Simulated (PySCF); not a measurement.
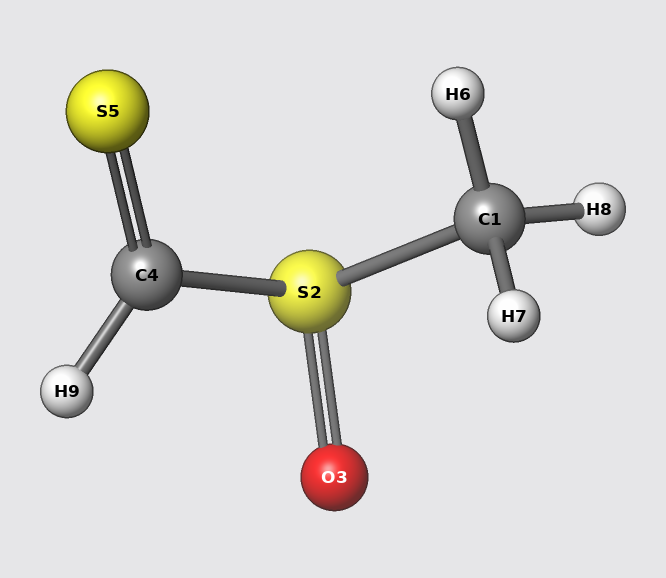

Numbered structure. Computed geometry: PBE0-D3(BJ)/def2-SVP optimisation. No frequency run is at hand to confirm it as a minimum.

**Describe the coordination of atom 4.**

C4 has 3 neighbours (S2 at 1.81, S5 at 1.61, H9 at 1.11 Å); the arrangement is trigonal planar.

**What is the geometry at C1?**

C1 has 4 neighbours (S2 at 1.82, H6 at 1.10, H7 at 1.10, H8 at 1.10 Å); the arrangement is tetrahedral.

**How are the neighbours of atom 2 arranged?**

S2 has 3 neighbours (C1 at 1.82, O3 at 1.50, C4 at 1.81 Å); the arrangement is trigonal pyramidal.

**What is the dihedral angle O3–S2–C4–S5?**

163° in size, that is anti.

Run time: the PBE0-D3(BJ)/def2-SVP geometry optimisation behind this (9 atoms in its input) took 31 s of wall time on one thread (processor not recorded).
